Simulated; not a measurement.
# Layer-resolved density of states of O/Ag(100)

The density of states of O/Ag(100), projected onto the atoms of each layer (PBE, 6 × 6 k-points in the plane). Symbols along the top name the layers, the dashed line is the Fermi level. The brightest or darkest 1 % of values share one colour.

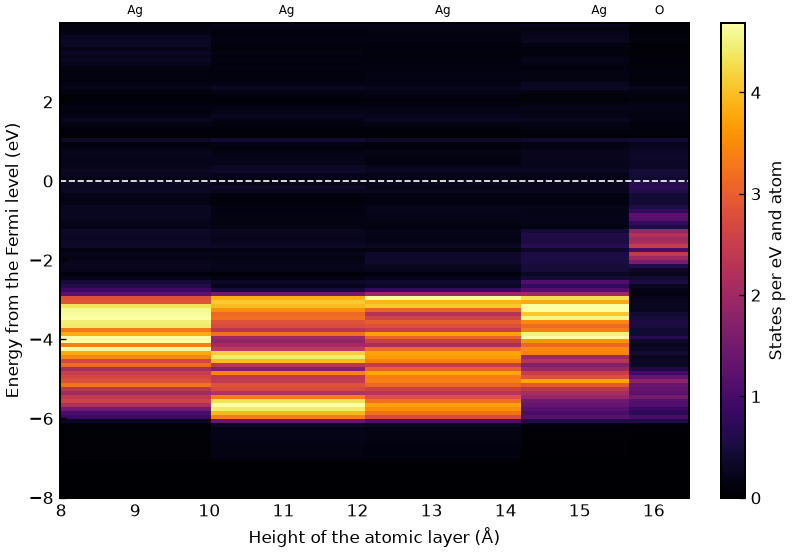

The filled O states in this window gather around −1.6 eV: 44 % of them lie within 0.75 eV of it. Within 1 eV of the Fermi level the O layer at 16.1 Å (one atom a cell, where full layers have four) has the most states, 0.51 per eV and atom, and the Ag layer at 13.2 Å the fewest, 0.18. There is one O atom to 33.5 Å² of surface. O sits on the upper face alone, in hollows; whether it would rather sit elsewhere isn't told here. The lower face is bare.

Unless a measurement is named, the values are calculated.

The run (relaxation of atoms and DOS, PBE, Ag16O, 17 atoms, k-mesh 6×6×1, cutoff 420 eV) took 5 min on 4 threads of Arm Neoverse N1, shared host.
